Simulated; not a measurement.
## Molecular dynamics of BH3F (part 1 of 3)

BH3F, multiplicity 2, computed with UKS PBE0/def2-mTZVP.

It belongs to a series of runs on one base structure; here: dynamics from the highest image of the converged band. Figures and captions count atoms from 1; the log counts them from 0 in places.

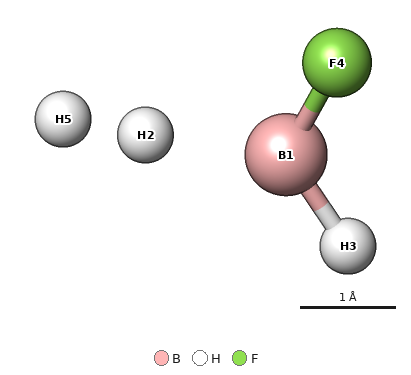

**Figure 1.** The input geometry (ball-and-stick view, seen at a tilt; atoms are numbered from 1 in the order of the input). Bond lengths as drawn: B–F 1.31 Å and B–H 1.20 Å.

**The input**
```yaml
crystal:
  periodic: [false, false, false]
  atoms:
    - { symbol: B, position_ang: [0.042711, 0.001654, -0.032661] }
    - { symbol: H, position_ang: [-0.005334, 0.00159, 1.511307] }
    - { symbol: H, position_ang: [1.053608, -0.00097, -0.679596] }
    - { symbol: F, position_ang: [-1.119788, -0.000823, -0.628587] }
    - { symbol: H, position_ang: [-0.083797, -0.001451, 2.414537] }
magnetization:
  spin_polarized: true
  initial_magnetization: 1
basis:
  gaussian: { orbitals: def2-mTZVP }
hamiltonian:
  xc: pbe0
md:
  timestep: 0.5
  n_steps: 200
  ensemble: nve
  temperature: 300.0
  initial_velocities: maxwell_boltzmann
  seed: 11709
```

Hardware: 1 thread of AMD EPYC (Zen 3), 64 GiB of memory available, shared host.

Launch command:
```bash
dft run input.yaml --threads 1 --pin off --max-ram 2048MiB --backend cpu --events-out ev --progress --plain --runs-dir out
```

**Output**
```
Engine: dft, x86_64-unknown-linux-gnu
Functional definition: PBE0
  parameter a = 0.25
  parameter kappa = 0.804
  parameter beta = 0.06672455060314922
  exchange = (1 - a)*pbe_x(kappa = kappa, mu = beta*pi^2/3) + a*exact_x
  correlation = pbe_c(beta = beta)
468 factors; integrals over basis functions are off by at most 7.5e-4 eV
mean field evaluation 1: about -3436.4193 eV, gradient 1.7e1 eV
mean field evaluation 2: about -3435.7479 eV, gradient 2.4e1 eV
mean field evaluation 4: about -3437.3237 eV, gradient 5.7e-1 eV
mean field evaluation 8: about -3437.3595 eV, gradient 4.3e-2 eV
mean field evaluation 16: about -3437.3595 eV, gradient 8.3e-5 eV
mean field -3437.35952327 eV, -126.3206325542 hartree, gradient 8.3e-5 eV, S^2 0.758954; 0 other end points of the search recorded, 0 dependent functions left out
the calculation of the forces begins
reference -3437.35954877 eV, -126.3206334913 hartree; 9, 8 occupied and 38, 39 virtual orbitals, 468 factors
md step     0: t =     0.00 fs  T =   300.0 K  F+E_penalty+E_count = -3437.35952327 eV  E_kin = 0.116334 eV  conserved = -3437.24318927 eV  (25 SCF iters)
these checks for a lower state are left out or cut short: starts, cluster_reference, orbital_swaps, neighbouring_geometries, increment
468 factors; integrals over basis functions are off by at most 7.5e-4 eV
mean field -3437.35858541 eV, -126.3205980883 hartree, gradient 2.2e-5 eV, S^2 0.759017; 0 other end points of the search recorded, 0 dependent functions left out
the calculation of the forces begins
reference -3437.35861097 eV, -126.3205990277 hartree; 9, 8 occupied and 38, 39 virtual orbitals, 468 factors
md step     1: t =     0.50 fs  T =   297.6 K  F+E_penalty+E_count = -3437.35858541 eV  E_kin = 0.115410 eV  conserved = -3437.24317548 eV  (26 SCF iters)
[... from here on the SCF iterations and repeated set-up lines of each step are left out, up to the last step ...]
md step     2: t =     1.00 fs  T =   290.8 K  F+E_penalty+E_count = -3437.35589802 eV  E_kin = 0.112757 eV  conserved = -3437.24314149 eV  (27 SCF iters)
md step     3: t =     1.50 fs  T =   280.8 K  F+E_penalty+E_count = -3437.35199438 eV  E_kin = 0.108899 eV  conserved = -3437.24309583 eV  (27 SCF iters)
md step     4: t =     2.00 fs  T =   269.6 K  F+E_penalty+E_count = -3437.34759860 eV  E_kin = 0.104551 eV  conserved = -3437.24304763 eV  (27 SCF iters)
md step     5: t =     2.50 fs  T =   259.1 K  F+E_penalty+E_count = -3437.34348016 eV  E_kin = 0.100475 eV  conserved = -3437.24300497 eV  (26 SCF iters)
md step     6: t =     3.00 fs  T =   251.0 K  F+E_penalty+E_count = -3437.34032367 eV  E_kin = 0.097350 eV  conserved = -3437.24297391 eV  (26 SCF iters)
md step     7: t =     3.50 fs  T =   246.7 K  F+E_penalty+E_count = -3437.33862935 eV  E_kin = 0.095671 eV  conserved = -3437.24295822 eV  (27 SCF iters)
md step     8: t =     4.00 fs  T =   246.8 K  F+E_penalty+E_count = -3437.33865125 eV  E_kin = 0.095692 eV  conserved = -3437.24295924 eV  (27 SCF iters)
md step     9: t =     4.50 fs  T =   251.2 K  F+E_penalty+E_count = -3437.34037480 eV  E_kin = 0.097399 eV  conserved = -3437.24297601 eV  (27 SCF iters)
md step    10: t =     5.00 fs  T =   259.2 K  F+E_penalty+E_count = -3437.34353333 eV  E_kin = 0.100528 eV  conserved = -3437.24300536 eV  (27 SCF iters)
md step    11: t =     5.50 fs  T =   269.8 K  F+E_penalty+E_count = -3437.34766148 eV  E_kin = 0.104619 eV  conserved = -3437.24304210 eV  (27 SCF iters)
md step    12: t =     6.00 fs  T =   281.3 K  F+E_penalty+E_count = -3437.35218123 eV  E_kin = 0.109102 eV  conserved = -3437.24307959 eV  (27 SCF iters)
md step    13: t =     6.50 fs  T =   292.4 K  F+E_penalty+E_count = -3437.35651101 eV  E_kin = 0.113400 eV  conserved = -3437.24311077 eV  (27 SCF iters)
md step    14: t =     7.00 fs  T =   301.8 K  F+E_penalty+E_count = -3437.36018086 eV  E_kin = 0.117051 eV  conserved = -3437.24312952 eV  (27 SCF iters)
md step    15: t =     7.50 fs  T =   308.9 K  F+E_penalty+E_count = -3437.36293041 eV  E_kin = 0.119798 eV  conserved = -3437.24313242 eV  (27 SCF iters)
md step    16: t =     8.00 fs  T =   313.7 K  F+E_penalty+E_count = -3437.36476371 eV  E_kin = 0.121644 eV  conserved = -3437.24311976 eV  (27 SCF iters)
md step    17: t =     8.50 fs  T =   316.8 K  F+E_penalty+E_count = -3437.36594590 eV  E_kin = 0.122851 eV  conserved = -3437.24309502 eV  (27 SCF iters)
md step    18: t =     9.00 fs  T =   319.5 K  F+E_penalty+E_count = -3437.36694769 eV  E_kin = 0.123885 eV  conserved = -3437.24306302 eV  (28 SCF iters)
md step    19: t =     9.50 fs  T =   323.2 K  F+E_penalty+E_count = -3437.36836570 eV  E_kin = 0.125338 eV  conserved = -3437.24302779 eV  (28 SCF iters)
md step    20: t =    10.00 fs  T =   329.7 K  F+E_penalty+E_count = -3437.37084804 eV  E_kin = 0.127855 eV  conserved = -3437.24299288 eV  (27 SCF iters)
md step    21: t =    10.50 fs  T =   340.5 K  F+E_penalty+E_count = -3437.37502070 eV  E_kin = 0.132056 eV  conserved = -3437.24296496 eV  (27 SCF iters)
md step    22: t =    11.00 fs  T =   356.9 K  F+E_penalty+E_count = -3437.38136635 eV  E_kin = 0.138409 eV  conserved = -3437.24295714 eV  (27 SCF iters)
md step    23: t =    11.50 fs  T =   379.2 K  F+E_penalty+E_count = -3437.39001736 eV  E_kin = 0.147032 eV  conserved = -3437.24298528 eV  (28 SCF iters)
md step    24: t =    12.00 fs  T =   406.1 K  F+E_penalty+E_count = -3437.40052653 eV  E_kin = 0.157471 eV  conserved = -3437.24305549 eV  (28 SCF iters)
md step    25: t =    12.50 fs  T =   434.9 K  F+E_penalty+E_count = -3437.41179661 eV  E_kin = 0.168644 eV  conserved = -3437.24315260 eV  (27 SCF iters)
md step    26: t =    13.00 fs  T =   461.8 K  F+E_penalty+E_count = -3437.42232806 eV  E_kin = 0.179086 eV  conserved = -3437.24324244 eV  (26 SCF iters)
md step    27: t =    13.50 fs  T =   483.4 K  F+E_penalty+E_count = -3437.43074463 eV  E_kin = 0.187456 eV  conserved = -3437.24328895 eV  (26 SCF iters)
md step    28: t =    14.00 fs  T =   497.9 K  F+E_penalty+E_count = -3437.43634450 eV  E_kin = 0.193072 eV  conserved = -3437.24327282 eV  (26 SCF iters)
md step    29: t =    14.50 fs  T =   506.0 K  F+E_penalty+E_count = -3437.43940040 eV  E_kin = 0.196202 eV  conserved = -3437.24319882 eV  (27 SCF iters)
md step    30: t =    15.00 fs  T =   510.6 K  F+E_penalty+E_count = -3437.44109204 eV  E_kin = 0.198001 eV  conserved = -3437.24309061 eV  (26 SCF iters)
md step    31: t =    15.50 fs  T =   516.2 K  F+E_penalty+E_count = -3437.44313927 eV  E_kin = 0.200159 eV  conserved = -3437.24298066 eV  (26 SCF iters)
md step    32: t =    16.00 fs  T =   527.1 K  F+E_penalty+E_count = -3437.44728905 eV  E_kin = 0.204388 eV  conserved = -3437.24290135 eV  (26 SCF iters)
md step    33: t =    16.50 fs  T =   546.5 K  F+E_penalty+E_count = -3437.45479904 eV  E_kin = 0.211920 eV  conserved = -3437.24287900 eV  (28 SCF iters)
md step    34: t =    17.00 fs  T =   575.3 K  F+E_penalty+E_count = -3437.46602318 eV  E_kin = 0.223095 eV  conserved = -3437.24292824 eV  (28 SCF iters)
md step    35: t =    17.50 fs  T =   611.6 K  F+E_penalty+E_count = -3437.48019602 eV  E_kin = 0.237151 eV  conserved = -3437.24304454 eV  (26 SCF iters)
md step    36: t =    18.00 fs  T =   650.7 K  F+E_penalty+E_count = -3437.49553166 eV  E_kin = 0.252335 eV  conserved = -3437.24319623 eV  (26 SCF iters)
md step    37: t =    18.50 fs  T =   687.0 K  F+E_penalty+E_count = -3437.50974603 eV  E_kin = 0.266422 eV  conserved = -3437.24332410 eV  (32 SCF iters)
md step    38: t =    19.00 fs  T =   715.9 K  F+E_penalty+E_count = -3437.52097931 eV  E_kin = 0.277618 eV  conserved = -3437.24336130 eV  (32 SCF iters)
md step    39: t =    19.50 fs  T =   736.3 K  F+E_penalty+E_count = -3437.52878479 eV  E_kin = 0.285507 eV  conserved = -3437.24327813 eV  (28 SCF iters)
md step    40: t =    20.00 fs  T =   751.4 K  F+E_penalty+E_count = -3437.53451241 eV  E_kin = 0.291388 eV  conserved = -3437.24312416 eV  (26 SCF iters)
md step    41: t =    20.50 fs  T =   767.2 K  F+E_penalty+E_count = -3437.54051106 eV  E_kin = 0.297498 eV  conserved = -3437.24301261 eV  (26 SCF iters)
md step    42: t =    21.00 fs  T =   787.6 K  F+E_penalty+E_count = -3437.54844255 eV  E_kin = 0.305412 eV  conserved = -3437.24303011 eV  (25 SCF iters)
md step    43: t =    21.50 fs  T =   812.0 K  F+E_penalty+E_count = -3437.55802683 eV  E_kin = 0.314872 eV  conserved = -3437.24315445 eV  (26 SCF iters)
md step    44: t =    22.00 fs  T =   835.8 K  F+E_penalty+E_count = -3437.56737590 eV  E_kin = 0.324098 eV  conserved = -3437.24327778 eV  (25 SCF iters)
md step    45: t =    22.50 fs  T =   854.3 K  F+E_penalty+E_count = -3437.57458792 eV  E_kin = 0.331281 eV  conserved = -3437.24330701 eV  (25 SCF iters)
md step    46: t =    23.00 fs  T =   866.3 K  F+E_penalty+E_count = -3437.57916477 eV  E_kin = 0.335935 eV  conserved = -3437.24323020 eV  (25 SCF iters)
md step    47: t =    23.50 fs  T =   874.6 K  F+E_penalty+E_count = -3437.58224534 eV  E_kin = 0.339142 eV  conserved = -3437.24310382 eV  (25 SCF iters)
md step    48: t =    24.00 fs  T =   883.9 K  F+E_penalty+E_count = -3437.58577789 eV  E_kin = 0.342775 eV  conserved = -3437.24300300 eV  (26 SCF iters)
md step    49: t =    24.50 fs  T =   898.4 K  F+E_penalty+E_count = -3437.59135341 eV  E_kin = 0.348370 eV  conserved = -3437.24298301 eV  (25 SCF iters)
md step    50: t =    25.00 fs  T =   918.7 K  F+E_penalty+E_count = -3437.59931602 eV  E_kin = 0.356253 eV  conserved = -3437.24306316 eV  (25 SCF iters)
md step    51: t =    25.50 fs  T =   941.8 K  F+E_penalty+E_count = -3437.60844453 eV  E_kin = 0.365222 eV  conserved = -3437.24322229 eV  (26 SCF iters)
md step    52: t =    26.00 fs  T =   961.6 K  F+E_penalty+E_count = -3437.61629971 eV  E_kin = 0.372901 eV  conserved = -3437.24339821 eV  (32 SCF iters)
md step    53: t =    26.50 fs  T =   971.5 K  F+E_penalty+E_count = -3437.62022975 eV  E_kin = 0.376731 eV  conserved = -3437.24349853 eV  (32 SCF iters)
md step    54: t =    27.00 fs  T =   968.0 K  F+E_penalty+E_count = -3437.61881401 eV  E_kin = 0.375373 eV  conserved = -3437.24344077 eV  (32 SCF iters)
md step    55: t =    27.50 fs  T =   953.8 K  F+E_penalty+E_count = -3437.61308097 eV  E_kin = 0.369859 eV  conserved = -3437.24322171 eV  (32 SCF iters)
md step    56: t =    28.00 fs  T =   937.4 K  F+E_penalty+E_count = -3437.60646695 eV  E_kin = 0.363506 eV  conserved = -3437.24296121 eV  (25 SCF iters)
md step    57: t =    28.50 fs  T =   928.7 K  F+E_penalty+E_count = -3437.60295898 eV  E_kin = 0.360122 eV  conserved = -3437.24283696 eV  (25 SCF iters)
md step    58: t =    29.00 fs  T =   932.3 K  F+E_penalty+E_count = -3437.60446262 eV  E_kin = 0.361533 eV  conserved = -3437.24292936 eV  (25 SCF iters)
md step    59: t =    29.50 fs  T =   945.1 K  F+E_penalty+E_count = -3437.60962991 eV  E_kin = 0.366486 eV  conserved = -3437.24314343 eV  (25 SCF iters)
md step    60: t =    30.00 fs  T =   959.1 K  F+E_penalty+E_count = -3437.61524181 eV  E_kin = 0.371935 eV  conserved = -3437.24330720 eV  (26 SCF iters)
md step    61: t =    30.50 fs  T =   968.2 K  F+E_penalty+E_count = -3437.61876058 eV  E_kin = 0.375438 eV  conserved = -3437.24332271 eV  (27 SCF iters)
md step    62: t =    31.00 fs  T =   971.3 K  F+E_penalty+E_count = -3437.61986162 eV  E_kin = 0.376648 eV  conserved = -3437.24321384 eV  (25 SCF iters)
md step    63: t =    31.50 fs  T =   972.4 K  F+E_penalty+E_count = -3437.62014839 eV  E_kin = 0.377076 eV  conserved = -3437.24307276 eV  (25 SCF iters)
md step    64: t =    32.00 fs  T =   976.8 K  F+E_penalty+E_count = -3437.62176670 eV  E_kin = 0.378777 eV  conserved = -3437.24298987 eV  (25 SCF iters)
md step    65: t =    32.50 fs  T =   987.6 K  F+E_penalty+E_count = -3437.62598154 eV  E_kin = 0.382967 eV  conserved = -3437.24301451 eV  (26 SCF iters)
md step    66: t =    33.00 fs  T =  1003.7 K  F+E_penalty+E_count = -3437.63237718 eV  E_kin = 0.389234 eV  conserved = -3437.24314307 eV  (26 SCF iters)
md step    67: t =    33.50 fs  T =  1020.2 K  F+E_penalty+E_count = -3437.63891435 eV  E_kin = 0.395595 eV  conserved = -3437.24331912 eV  (25 SCF iters)
md step    68: t =    34.00 fs  T =  1030.0 K  F+E_penalty+E_count = -3437.64284191 eV  E_kin = 0.399396 eV  conserved = -3437.24344554 eV  (26 SCF iters)
md step    69: t =    34.50 fs  T =  1028.4 K  F+E_penalty+E_count = -3437.64223131 eV  E_kin = 0.398809 eV  conserved = -3437.24342280 eV  (25 SCF iters)
md step    70: t =    35.00 fs  T =  1016.7 K  F+E_penalty+E_count = -3437.63748246 eV  E_kin = 0.394262 eV  conserved = -3437.24322090 eV  (25 SCF iters)
md step    71: t =    35.50 fs  T =  1002.5 K  F+E_penalty+E_count = -3437.63169905 eV  E_kin = 0.388757 eV  conserved = -3437.24294160 eV  (25 SCF iters)
md step    72: t =    36.00 fs  T =   996.2 K  F+E_penalty+E_count = -3437.62908703 eV  E_kin = 0.386308 eV  conserved = -3437.24277909 eV  (25 SCF iters)
md step    73: t =    36.50 fs  T =  1003.7 K  F+E_penalty+E_count = -3437.63206387 eV  E_kin = 0.389204 eV  conserved = -3437.24285981 eV  (25 SCF iters)
md step    74: t =    37.00 fs  T =  1022.0 K  F+E_penalty+E_count = -3437.63941609 eV  E_kin = 0.396298 eV  conserved = -3437.24311843 eV  (25 SCF iters)
md step    75: t =    37.50 fs  T =  1041.5 K  F+E_penalty+E_count = -3437.64725086 eV  E_kin = 0.403887 eV  conserved = -3437.24336421 eV  (25 SCF iters)
md step    76: t =    38.00 fs  T =  1053.1 K  F+E_penalty+E_count = -3437.65181145 eV  E_kin = 0.408359 eV  conserved = -3437.24345239 eV  (24 SCF iters)
md step    77: t =    38.50 fs  T =  1053.0 K  F+E_penalty+E_count = -3437.65169504 eV  E_kin = 0.408324 eV  conserved = -3437.24337113 eV  (25 SCF iters)
md step    78: t =    39.00 fs  T =  1044.2 K  F+E_penalty+E_count = -3437.64811627 eV  E_kin = 0.404912 eV  conserved = -3437.24320416 eV  (25 SCF iters)
md step    79: t =    39.50 fs  T =  1033.1 K  F+E_penalty+E_count = -3437.64366599 eV  E_kin = 0.400611 eV  conserved = -3437.24305475 eV  (26 SCF iters)
md step    80: t =    40.00 fs  T =  1025.6 K  F+E_penalty+E_count = -3437.64069552 eV  E_kin = 0.397700 eV  conserved = -3437.24299529 eV  (25 SCF iters)
md step    81: t =    40.50 fs  T =  1024.0 K  F+E_penalty+E_count = -3437.64015239 eV  E_kin = 0.397105 eV  conserved = -3437.24304770 eV  (25 SCF iters)
md step    82: t =    41.00 fs  T =  1026.5 K  F+E_penalty+E_count = -3437.64122856 eV  E_kin = 0.398050 eV  conserved = -3437.24317864 eV  (25 SCF iters)
md step    83: t =    41.50 fs  T =  1027.9 K  F+E_penalty+E_count = -3437.64190802 eV  E_kin = 0.398602 eV  conserved = -3437.24330553 eV  (27 SCF iters)
md step    84: t =    42.00 fs  T =  1023.7 K  F+E_penalty+E_count = -3437.64028236 eV  E_kin = 0.396956 eV  conserved = -3437.24332667 eV  (25 SCF iters)
md step    85: t =    42.50 fs  T =  1013.2 K  F+E_penalty+E_count = -3437.63610505 eV  E_kin = 0.392917 eV  conserved = -3437.24318798 eV  (24 SCF iters)
md step    86: t =    43.00 fs  T =  1002.1 K  F+E_penalty+E_count = -3437.63154246 eV  E_kin = 0.388587 eV  conserved = -3437.24295517 eV  (25 SCF iters)
md step    87: t =    43.50 fs  T =   998.8 K  F+E_penalty+E_count = -3437.63010607 eV  E_kin = 0.387304 eV  conserved = -3437.24280213 eV  (25 SCF iters)
md step    88: t =    44.00 fs  T =  1008.8 K  F+E_penalty+E_count = -3437.63405192 eV  E_kin = 0.391183 eV  conserved = -3437.24286942 eV  (25 SCF iters)
md step    89: t =    44.50 fs  T =  1029.5 K  F+E_penalty+E_count = -3437.64233627 eV  E_kin = 0.399215 eV  conserved = -3437.24312131 eV  (25 SCF iters)
md step    90: t =    45.00 fs  T =  1051.5 K  F+E_penalty+E_count = -3437.65114314 eV  E_kin = 0.407765 eV  conserved = -3437.24337844 eV  (25 SCF iters)
```

The PBE0/def2-mTZVP dynamics run behind this (5 atoms in its input) took 2.7 min (wall time) on one thread of AMD EPYC 7R43 (Zen 3). The machine was shared, so the time is rough. The program was a development build.
